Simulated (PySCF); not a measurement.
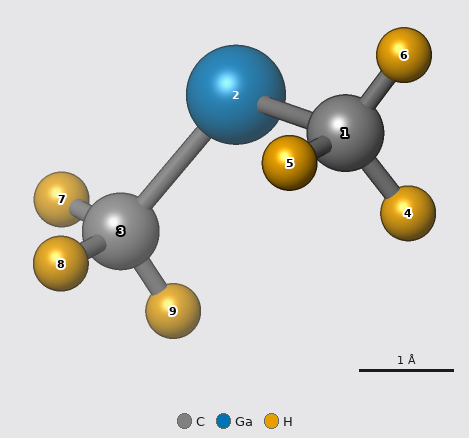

Figure 1. The structure as given in the input (ball-and-stick view, seen at a tilt; atoms are numbered from 1 in the order of the input). Sticks mark near contacts. Bond lengths as drawn: C–Ga 2.01 to 2.02 Å and C–H 1.07 to 1.13 Å.

# Run report: C₂H₆Ga (charge +1), geometry relaxation (part 1 of 2)

C₂H₆Ga, charge +1, computed with HF/3-21G, RHF (PySCF 2.14.0).

The atoms were displaced at random from an optimised geometry. The geometry is that of the parent species in another charge or spin state. Figures and captions count atoms from 1; the log counts them from 0 in places.

Input file (job.py)
```python
from pyscf import gto, scf, symm
from pyscf.hessian import thermo
from pyscf.geomopt.geometric_solver import kernel as optimise

mol = gto.M(
    atom='start.xyz',
    verbose=3,
    charge=1,
    max_memory=1860,
    basis='3-21g',
)

mf = scf.RHF(mol)
mf.conv_tol = 1e-10
mf = mf.newton()
converged, mol_eq = optimise(mf, maxsteps=80)
print('converged:', converged)
print(mol_eq.tostring())

mf.reset(mol_eq)
mol = mol_eq
mf.kernel()
e_tot = mf.e_tot
print(f'total energy: {e_tot:.8f} hartree')
hess = mf.Hessian().kernel()
modes = thermo.harmonic_analysis(mol, hess)
thermo.dump_normal_mode(mol, modes)
symm.geom.TOLERANCE = 1e-3  # for the symmetry number
th = thermo.thermo(mf, modes['freq_au'], 298.15, 101325)
thermo.dump_thermo(mol, th)
```

File start.xyz
```
9

C     -1.242508     1.168586     0.174385
Ga     0.462010     0.365733     0.914855
C      1.267217    -1.136368    -0.143913
H     -2.025857     0.354891     0.166512
H     -1.092385     1.479647    -0.834168
H     -1.619957     1.997196     0.769947
H      2.224711    -1.475387     0.320758
H      1.444616    -0.838842    -1.194518
H      0.589004    -1.959468    -0.187828
```

Launched with:
```bash
OMP_NUM_THREADS=1 python job.py
```

Log
```
[file] SyntaxWarning: invalid escape sequence '\W'
  S = {(paw_set(r)[0], bool(re.search(r"spin_orbit\W+true|paw_fr", str((r.get("files") or {}).get("input") or "")) or re.search("(?i)spin.orbit\W+(value\W+)?(true|yes)|value\W+spin-orbit", json.dumps(r.get("inputs"), default=str)))) for r in records}

#|     Arguments passed to driver run_optimizer():      |#
customengine              <pyscf.geomopt.geometric_solver.PySCFEngine object>
maxiter                   80
----------------------------------------------------------
Custom engine selected.
Bonds will be generated from interatomic distances less than 1.20 times sum of covalent radii
27 internal coordinates being used (instead of 27 Cartesians)
Internal coordinate system (atoms numbered from 1):
Distance 1-2
Distance 1-4
Distance 1-5
Distance 1-6
Distance 2-3
Distance 3-7
Distance 3-8
Distance 3-9
Angle 2-1-4
Angle 2-1-5
Angle 2-1-6
Angle 4-1-5
Angle 4-1-6
Angle 5-1-6
Angle 1-2-3
Angle 2-3-7
Angle 2-3-8
Angle 2-3-9
Angle 7-3-8
Angle 7-3-9
Angle 8-3-9
Dihedral 4-1-2-3
Dihedral 5-1-2-3
Dihedral 6-1-2-3
Dihedral 1-2-3-7
Dihedral 1-2-3-8
Dihedral 1-2-3-9
Translation-X 1-9
Translation-Y 1-9
Translation-Z 1-9
Rotation-A 1-9
Rotation-B 1-9
Rotation-C 1-9
<class 'geometric.internal.Distance'> : 8
<class 'geometric.internal.Angle'> : 13
<class 'geometric.internal.Dihedral'> : 6
<class 'geometric.internal.TranslationX'> : 1
<class 'geometric.internal.TranslationY'> : 1
<class 'geometric.internal.TranslationZ'> : 1
<class 'geometric.internal.RotationA'> : 1
<class 'geometric.internal.RotationB'> : 1
<class 'geometric.internal.RotationC'> : 1
> ===== Optimization Info: ====
> Job type: Energy minimization
> Maximum number of optimization cycles: 80
> Initial / maximum trust radius (Angstrom): 0.100 / 0.300
> Convergence Criteria:
> Will converge when all 5 criteria are reached:
>  |Delta-E| < 1.00e-06
>  RMS-Grad  < 3.00e-04
>  Max-Grad  < 4.50e-04
>  RMS-Disp  < 1.20e-03
>  Max-Disp  < 1.80e-03
> === End Optimization Info ===

Geometry optimization cycle 1
Cartesian coordinates (Angstrom)
 Atom        New coordinates             dX        dY        dZ
   C  -1.242508   1.168586   0.174385    0.000000  0.000000 -0.000000
  Ga   0.462010   0.365733   0.914855    0.000000 -0.000000  0.000000
   C   1.267217  -1.136368  -0.143913    0.000000  0.000000  0.000000
   H  -2.025857   0.354891   0.166512    0.000000  0.000000  0.000000
   H  -1.092385   1.479647  -0.834168    0.000000  0.000000  0.000000
   H  -1.619957   1.997196   0.769947    0.000000  0.000000  0.000000
   H   2.224711  -1.475387   0.320758    0.000000  0.000000 -0.000000
   H   1.444616  -0.838842  -1.194518    0.000000  0.000000  0.000000
   H   0.589004  -1.959468  -0.187828    0.000000  0.000000  0.000000

WARN: Mole.unit (angstrom) is changed to Bohr

converged SCF energy = -1992.36826691186
--------------- SecondOrderRHF_Scanner gradients ---------------
         x                y                z
0 C     0.0136248191     0.0077561216    -0.0442085581
1 Ga     0.0305890980     0.0180568803     0.0583310708
2 C    -0.0450704645    -0.0094985119    -0.0219349313
3 H    -0.0215238399    -0.0155820236    -0.0040640359
4 H    -0.0104115199    -0.0042529946     0.0116105034
5 H     0.0030086146     0.0027432641     0.0073170650
6 H     0.0178594801    -0.0008302111     0.0171983305
7 H    -0.0000142989    -0.0069852102    -0.0163507563
8 H     0.0119381115     0.0085926855    -0.0078986882
----------------------------------------------
cycle 1: E = -1992.36826691  dE = -1992.37  norm(grad) = 0.108312
Step    0 : Gradient = 3.610e-02/6.830e-02 (rms/max) Energy = -1992.3682669119
Hessian Eigenvalues: 2.30000e-02 2.30000e-02 5.00000e-02 ... 3.50441e-01 3.75575e-01 3.77331e-01

Geometry optimization cycle 2
Cartesian coordinates (Angstrom)
 Atom        New coordinates             dX        dY        dZ
   C  -1.294159   1.209419   0.189003   -0.051651  0.040833  0.014618
  Ga   0.383773   0.307175   0.762983   -0.078237 -0.058558 -0.151872
   C   1.323336  -1.180421  -0.144340    0.056119 -0.044053 -0.000427
   H  -2.072530   0.432301   0.194360   -0.046673  0.077410  0.027848
   H  -1.152865   1.552626  -0.824679   -0.060480  0.072979  0.009489
   H  -1.625545   2.027312   0.816431   -0.005588  0.030116  0.046484
   H   2.257303  -1.474359   0.339086    0.032592  0.001028  0.018328
   H   1.527838  -0.884648  -1.174967    0.083222 -0.045806  0.019551
   H   0.659700  -2.033417  -0.171847    0.070696 -0.073949  0.015981
converged SCF energy = -1992.3893040531
--------------- SecondOrderRHF_Scanner gradients ---------------
         x                y                z
0 C    -0.0023161254     0.0026253737    -0.0257627769
1 Ga     0.0200460620     0.0121412466     0.0391124743
2 C    -0.0177542361    -0.0071633598    -0.0185430156
3 H    -0.0070615753    -0.0051937603    -0.0003993246
4 H    -0.0035992089    -0.0016863428     0.0031429993
5 H     0.0013972216    -0.0000844939     0.0036791613
6 H     0.0053273157     0.0011781855     0.0070080863
7 H     0.0002922266    -0.0036347334    -0.0051057411
8 H     0.0036683199     0.0018178844    -0.0031318630
----------------------------------------------
cycle 2: E = -1992.38930405  dE = -0.0210371  norm(grad) = 0.0610604
Step    1 : Displace = 9.713e-02/1.806e-01 (rms/max) Trust = 1.000e-01 (=) Grad = 2.035e-02/4.560e-02 (rms/max) E (change) = -1992.3893040531 (-2.104e-02) Quality = 1.147
Hessian Eigenvalues: 2.29999e-02 2.30020e-02 5.00000e-02 ... 3.51553e-01 3.76499e-01 3.93234e-01

Geometry optimization cycle 3
Cartesian coordinates (Angstrom)
 Atom        New coordinates             dX        dY        dZ
   C  -1.350475   1.251248   0.204102   -0.056316  0.041829  0.015100
  Ga   0.259827   0.208455   0.518400   -0.123946 -0.098720 -0.244584
   C   1.384760  -1.229294  -0.144993    0.061423 -0.048873 -0.000652
   H  -2.172042   0.545367   0.221296   -0.099512  0.113066  0.026936
   H  -1.256176   1.661733  -0.797264   -0.103311  0.109107  0.027415
   H  -1.568797   2.049120   0.898092    0.056749  0.021808  0.081661
   H   2.287814  -1.431406   0.408249    0.030511  0.042953  0.069163
   H   1.646516  -0.969808  -1.165192    0.118678 -0.085160  0.009774
   H   0.775424  -2.129426  -0.156660    0.115724 -0.096009  0.015187
converged SCF energy = -1992.40528077202
--------------- SecondOrderRHF_Scanner gradients ---------------
         x                y                z
0 C    -0.0072665398    -0.0004904134    -0.0075571539
1 Ga     0.0066587778     0.0045609298     0.0137126343
2 C     0.0004889678    -0.0038350128    -0.0081648946
3 H     0.0032296408     0.0002213563     0.0010186937
4 H     0.0015430696    -0.0009612546    -0.0001787103
5 H    -0.0003037898    -0.0011433740    -0.0000786099
6 H    -0.0021916823     0.0005860766    -0.0007135507
7 H    -0.0010858859     0.0007469479     0.0013340396
8 H    -0.0010725583     0.0003147441     0.0006275520
----------------------------------------------
cycle 3: E = -1992.40528077  dE = -0.0159767  norm(grad) = 0.021726
Step    2 : Displace = 1.510e-01/2.914e-01 (rms/max) Trust = 1.414e-01 (+) Grad = 7.242e-03/1.591e-02 (rms/max) E (change) = -1992.4052807720 (-1.598e-02) Quality = 1.052
Hessian Eigenvalues: 2.30001e-02 2.30024e-02 5.00000e-02 ... 3.55654e-01 3.76524e-01 4.03983e-01

Geometry optimization cycle 4
Cartesian coordinates (Angstrom)
 Atom        New coordinates             dX        dY        dZ
   C  -1.393382   1.275758   0.207309   -0.042907  0.024510  0.003207
  Ga   0.125134   0.097295   0.251967   -0.134694 -0.111160 -0.266433
   C   1.423388  -1.265010  -0.151517    0.038628 -0.035716 -0.006524
   H  -2.290353   0.672588   0.255546   -0.118311  0.127221  0.034250
   H  -1.377100   1.785663  -0.757004   -0.120925  0.123930  0.040260
   H  -1.450090   2.028529   0.979933    0.118706 -0.020591  0.081841
   H   2.277148  -1.338782   0.500936   -0.010666  0.092624  0.092688
   H   1.783004  -1.073571  -1.156278    0.136488 -0.103763  0.008915
   H   0.909103  -2.226482  -0.144864    0.133679 -0.097056  0.011796
converged SCF energy = -1992.41166177155
--------------- SecondOrderRHF_Scanner gradients ---------------
         x                y                z
0 C    -0.0008009942    -0.0025477785     0.0055809962
1 Ga    -0.0012722780    -0.0002208567    -0.0023553558
2 C     0.0048896315     0.0031772571     0.0023115677
3 H     0.0036236832     0.0004951848     0.0002135542
4 H     0.0020792141     0.0004320897    -0.0024463286
5 H    -0.0025160711     0.0000804697    -0.0024656314
6 H    -0.0017549543    -0.0022945971    -0.0042141251
7 H    -0.0015642128     0.0022285068     0.0020950102
8 H    -0.0026840182    -0.0013502759     0.0012803126
----------------------------------------------
cycle 4: E = -1992.41166177  dE = -0.006381  norm(grad) = 0.0130287
Step    3 : Displace = 1.716e-01/3.186e-01 (rms/max) Trust = 2.000e-01 (+) Grad = 4.343e-03/6.273e-03 (rms/max) E (change) = -1992.4116617716 (-6.381e-03) Quality = 1.192
Hessian Eigenvalues: 2.30002e-02 2.30022e-02 5.00000e-02 ... 3.55274e-01 3.76519e-01 4.06226e-01

Geometry optimization cycle 5
Cartesian coordinates (Angstrom)
 Atom        New coordinates             dX        dY        dZ
   C  -1.410924   1.281977   0.198118   -0.017543  0.006219 -0.009191
  Ga   0.068333   0.050545   0.137645   -0.056801 -0.046750 -0.114322
   C   1.429330  -1.279637  -0.163804    0.005942 -0.014627 -0.012287
   H  -2.339587   0.729437   0.276086   -0.049235  0.056849  0.020539
   H  -1.434823   1.846183  -0.733993   -0.057722  0.060520  0.023011
   H  -1.369644   1.991905   1.014056    0.080446 -0.036624  0.034122
   H   2.239686  -1.269184   0.550410   -0.037462  0.069599  0.049474
   H   1.851969  -1.127374  -1.152151    0.068966 -0.053804  0.004126
   H   0.972512  -2.267864  -0.140336    0.063409 -0.041382  0.004527
converged SCF energy = -1992.41311063791
--------------- SecondOrderRHF_Scanner gradients ---------------
         x                y                z
0 C     0.0005237534    -0.0023731501     0.0048662080
1 Ga    -0.0011223443    -0.0003935796    -0.0022668456
2 C     0.0025277615     0.0032804620     0.0031724781
3 H     0.0018848558     0.0004134997    -0.0003470370
4 H     0.0008026616     0.0006726812    -0.0020733915
5 H    -0.0017603408     0.0005164667    -0.0015120393
6 H    -0.0005357375    -0.0019408126    -0.0028252460
7 H    -0.0007539573     0.0010921770     0.0005370566
8 H    -0.0015666523    -0.0012677443     0.0004488167
----------------------------------------------
cycle 5: E = -1992.41311064  dE = -0.00144887  norm(grad) = 0.00982828
Step    4 : Displace = 8.433e-02/1.359e-01 (rms/max) Trust = 2.828e-01 (+) Grad = 3.276e-03/5.439e-03 (rms/max) E (change) = -1992.4131106379 (-1.449e-03) Quality = 1.483
Hessian Eigenvalues: 2.30001e-02 2.30025e-02 3.89397e-02 ... 3.52217e-01 3.76626e-01 3.86618e-01

Geometry optimization cycle 6
Cartesian coordinates (Angstrom)
 Atom        New coordinates             dX        dY        dZ
   C  -1.423287   1.283550   0.184008   -0.012362  0.001572 -0.014110
  Ga   0.014447   0.006252   0.026984   -0.053886 -0.044293 -0.110661
   C   1.427391  -1.291329  -0.180095   -0.001939 -0.011693 -0.016291
   H  -2.375886   0.776920   0.301602   -0.036298  0.047484  0.025517
   H  -1.480203   1.902224  -0.706952   -0.045380  0.056042  0.027040
   H  -1.278526   1.936320   1.038131    0.091119 -0.055585  0.024076
   H   2.178815  -1.186445   0.594872   -0.060871  0.082739  0.044462
   H   1.915706  -1.171438  -1.142296    0.063736 -0.044064  0.009855
   H   1.028394  -2.300066  -0.130224    0.055882 -0.032202  0.010113
converged SCF energy = -1992.41376431466
--------------- SecondOrderRHF_Scanner gradients ---------------
         x                y                z
0 C     0.0003825200    -0.0006446674     0.0008668236
1 Ga     0.0000865622     0.0000987442    -0.0000411378
2 C    -0.0000589076     0.0008242518     0.0007129339
3 H    -0.0000551626     0.0000545499    -0.0002344148
4 H    -0.0000312295     0.0001493226    -0.0004185523
5 H    -0.0000461648     0.0000283579    -0.0002560689
6 H    -0.0000190428    -0.0002035960    -0.0003213730
7 H    -0.0000723301    -0.0000425196    -0.0001505900
8 H    -0.0001862450    -0.0002644435    -0.0001576207
----------------------------------------------
cycle 6: E = -1992.41376431  dE = -0.000653677  norm(grad) = 0.0017764
Step    5 : Displace = 8.359e-02/1.308e-01 (rms/max) Trust = 3.000e-01 (+) Grad = 5.921e-04/1.146e-03 (rms/max) E (change) = -1992.4137643147 (-6.537e-04) Quality = 1.142
Hessian Eigenvalues: 2.30000e-02 2.30023e-02 3.29862e-02 ... 3.52394e-01 3.76602e-01 3.85201e-01

Geometry optimization cycle 7
Cartesian coordinates (Angstrom)
 Atom        New coordinates             dX        dY        dZ
   C  -1.425558   1.284388   0.181019   -0.002271  0.000838 -0.002989
  Ga   0.002774  -0.003315   0.002605   -0.011673 -0.009567 -0.024379
   C   1.427143  -1.294102  -0.183616   -0.000248 -0.002773 -0.003521
   H  -2.381107   0.785851   0.308023   -0.005222  0.008931  0.006421
   H  -1.488480   1.914168  -0.700597   -0.008277  0.011944  0.006355
   H  -1.261798   1.924720   1.041844    0.016727 -0.011601  0.003713
   H   2.165269  -1.170504   0.602352   -0.013545  0.015941  0.007480
   H   1.929034  -1.179037  -1.139060    0.013329 -0.007598  0.003237
   H   1.039575  -2.306180  -0.126541    0.011180 -0.006114  0.003683
converged SCF energy = -1992.41378537418
--------------- SecondOrderRHF_Scanner gradients ---------------
         x                y                z
0 C    -0.0000747951    -0.0001034738    -0.0000668120
1 Ga     0.0001228540     0.0000552633     0.0001393115
2 C    -0.0001104956     0.0000021602     0.0000032663
3 H    -0.0000472716     0.0001036522    -0.0000328091
4 H    -0.0000672667     0.0000182679     0.0000338160
5 H     0.0000247626     0.0000189125     0.0000063494
6 H     0.0000304622    -0.0000016956     0.0000195390
7 H     0.0000500159    -0.0000947055    -0.0000426310
8 H     0.0000717342     0.0000016188    -0.0000600301
----------------------------------------------
cycle 7: E = -1992.41378537  dE = -2.10595e-05  norm(grad) = 0.000339065
Step    6 : Displace = 1.700e-02/2.867e-02 (rms/max) Trust = 3.000e-01 (=) Grad = 1.130e-04/1.938e-04 (rms/max) E (change) = -1992.4137853742 (-2.106e-05) Quality = 1.070
Hessian Eigenvalues: 2.29991e-02 2.30008e-02 2.90284e-02 ... 3.52848e-01 3.76542e-01 3.88409e-01

Geometry optimization cycle 8
Cartesian coordinates (Angstrom)
 Atom        New coordinates             dX        dY        dZ
   C  -1.425262   1.284219   0.180683    0.000296 -0.000169 -0.000336
  Ga   0.000998  -0.004681  -0.001044   -0.001775 -0.001366 -0.003649
   C   1.426698  -1.294061  -0.183931   -0.000445  0.000041 -0.000315
   H  -2.380949   0.786067   0.308871    0.000159  0.000216  0.000847
   H  -1.488786   1.915239  -0.699947   -0.000306  0.001071  0.000650
   H  -1.259198   1.922886   1.042337    0.002600 -0.001833  0.000493
   H   2.163017  -1.168022   0.603416   -0.002252  0.002482  0.001063
   H   1.930096  -1.179171  -1.138530    0.001062 -0.000135  0.000530
   H   1.040235  -2.306487  -0.125824    0.000661 -0.000307  0.000716
converged SCF energy = -1992.41378604319
--------------- SecondOrderRHF_Scanner gradients ---------------
         x                y                z
0 C     0.0000262513    -0.0000402000    -0.0000954151
1 Ga     0.0000288680     0.0000334208     0.0000643771
2 C    -0.0000899326    -0.0000109349    -0.0000449982
3 H    -0.0000506143    -0.0000078035     0.0000103251
4 H    -0.0000013749    -0.0000011548     0.0000209216
5 H     0.0000332872     0.0000047454     0.0000287210
6 H     0.0000199241     0.0000248309     0.0000483723
7 H     0.0000183698    -0.0000171938    -0.0000230630
8 H     0.0000152216     0.0000142900    -0.0000092408
----------------------------------------------
cycle 8: E = -1992.41378604  dE = -6.69014e-07  norm(grad) = 0.000194683
Step    7 : Displace = 2.273e-03/4.282e-03 (rms/max) Trust = 3.000e-01 (=) Grad = 6.489e-05/1.068e-04 (rms/max) E (change) = -1992.4137860432 (-6.690e-07) Quality = 1.097
Hessian Eigenvalues: 2.09128e-02 2.30006e-02 2.98513e-02 ... 3.51383e-01 3.76493e-01 3.84285e-01

Geometry optimization cycle 9
Cartesian coordinates (Angstrom)
 Atom        New coordinates             dX        dY        dZ
   C  -1.425291   1.284342   0.180737   -0.000029  0.000123  0.000054
  Ga   0.000338  -0.005411  -0.001283   -0.000661 -0.000729 -0.000239
   C   1.426775  -1.294165  -0.183912    0.000077 -0.000104  0.000019
   H  -2.381030   0.786472   0.309088   -0.000082  0.000406  0.000217
   H  -1.488763   1.915229  -0.700011    0.000023 -0.000010 -0.000064
   H  -1.259026   1.923061   1.042259    0.000172  0.000175 -0.000078
   H   2.163055  -1.167745   0.603314    0.000038  0.000277 -0.000102
   H   1.930031  -1.179020  -1.138506   -0.000066  0.000152  0.000024
   H   1.040763  -2.306776  -0.125657    0.000528 -0.000289  0.000168
converged SCF energy = -1992.41378609726
--------------- SecondOrderRHF_Scanner gradients ---------------
         x                y                z
0 C     0.0000052775     0.0000078753    -0.0000370387
1 Ga    -0.0000120618    -0.0000240840     0.0000240159
2 C     0.0000032481     0.0000082756    -0.0000278734
3 H     0.0000044145    -0.0000033986     0.0000069054
4 H    -0.0000048750     0.0000061832     0.0000128149
5 H    -0.0000020738     0.0000045769     0.0000054680
6 H     0.0000028877     0.0000003539     0.0000022293
7 H     0.0000075278    -0.0000047562     0.0000081415
8 H    -0.0000043450     0.0000049739     0.0000053371
----------------------------------------------
cycle 9: E = -1992.4137861  dE = -5.40667e-08  norm(grad) = 6.48937e-05
```

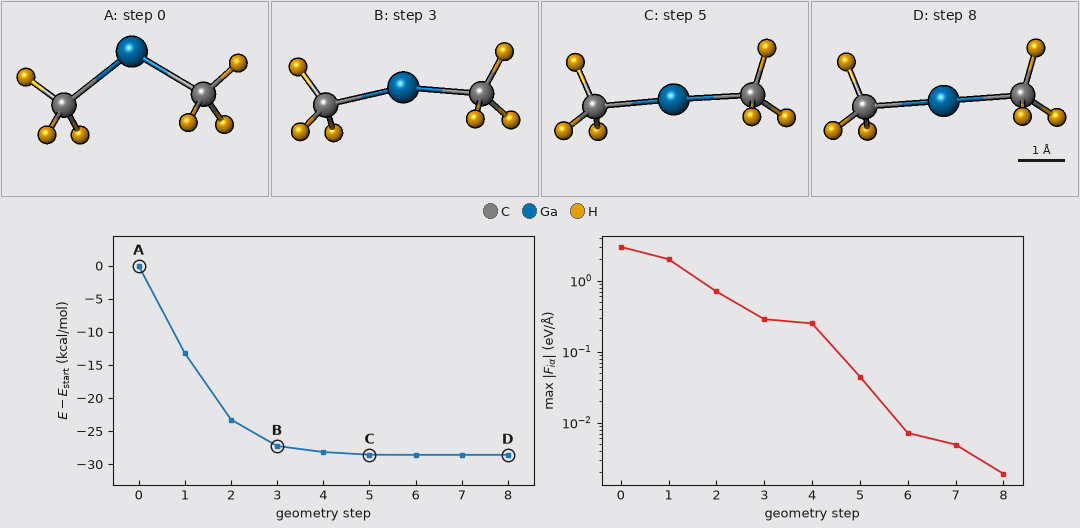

Figure 2. Frames of the relaxation (ball-and-stick view, seen at a tilt) above the curves, on which the letters mark them (steps are counted from 0).

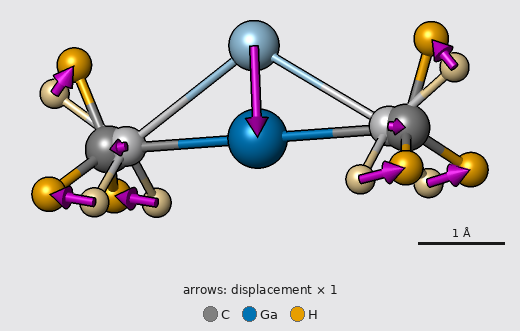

Figure 3. Start (faint) and end (solid) with the displacements as pink arrows, at true length (ball-and-stick view, seen at a tilt). The two geometries are laid on each other by the best rigid fit. After 8 geometry steps the energy has fallen by 28.6 kcal/mol. Largest force component: 3 eV/Å at the start, 0.0019 eV/Å at the end. Ga2 moves most after the best rigid fit: 1.09 Å. By element the largest moves are Ga 1.09 Å, H 0.60 Å, C 0.23 Å. Distances before and after: C1–Ga2 2.024 → 1.931 Å, Ga2–C3 2.006 → 1.931 Å, C1–H4 1.130 → 1.085 Å, C3–H7 1.117 → 1.085 Å. Among the angles that change: C1–Ga2–C3 116.2° → 180.0°, Ga2–C1–H4 107.5° → 110.8°, H8–C3–H9 105.7° → 108.1°. (Atoms are counted from 1 in the order of the input.)

Timing: the PySCF run behind this (9 atoms in its input) took 18 s of wall time on one thread of Intel Xeon 6975P-C (Granite Rapids). The host was shared, so the time is rough.
